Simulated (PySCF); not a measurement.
CH₇BN₂O, SMILES NB(N)CO, geometry in Å:

```xyz
12

N     -1.1045     1.2967     0.4255
B     -0.3760     0.1201     0.1320
N     -0.9853    -1.1260    -0.1346
C      1.2206     0.1520     0.0783
O      1.7909    -0.9726    -0.5724
H     -2.1090     1.3341     0.5246
H     -0.6541     2.1891     0.5646
H     -0.3968    -1.9440    -0.2244
H     -1.9751    -1.3195    -0.0896
H      1.6091     0.1380     1.1124
H      1.5941     1.1044    -0.3552
H      1.4253    -0.9942    -1.4627
```

Simulated rotational absorption lines between 18 and 26 GHz at 3 K: rigid rotor with the equilibrium constants and dipole of one optimised conformer (PBE0-D3(BJ)/def2-SVP, PySCF), commonest isotopes; no centrifugal distortion, hyperfine structure, internal rotation or nuclear-spin weights; lines within 1 MHz of each other are summed.

Q: What are the rotational constants, and what kind of rotor is it?

A: Rotational constants A, B, C = 8.318, 3.572, 2.584 GHz; Ray's κ = −0.66, an asymmetric top on the prolate side.

Q: Which dipole components drive the lines?

A:
|μa|, |μb|, |μc| = 2.41, 0.45, 0.86 D; a-type lines carry 94 % of the intensity in this range.

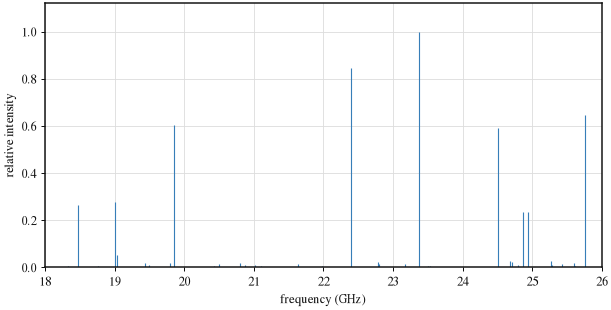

Known limits of this run: coarse grid, loose stop and no frequency check, small forces are noise and the end may be a saddle.

The PBE0-D3(BJ)/def2-SVP geometry optimisation behind this (12 atoms in its input) needed 33 s of wall time on one thread of Arm Neoverse V2, with a peak memory of 0.43 GiB. The host was shared with other jobs.
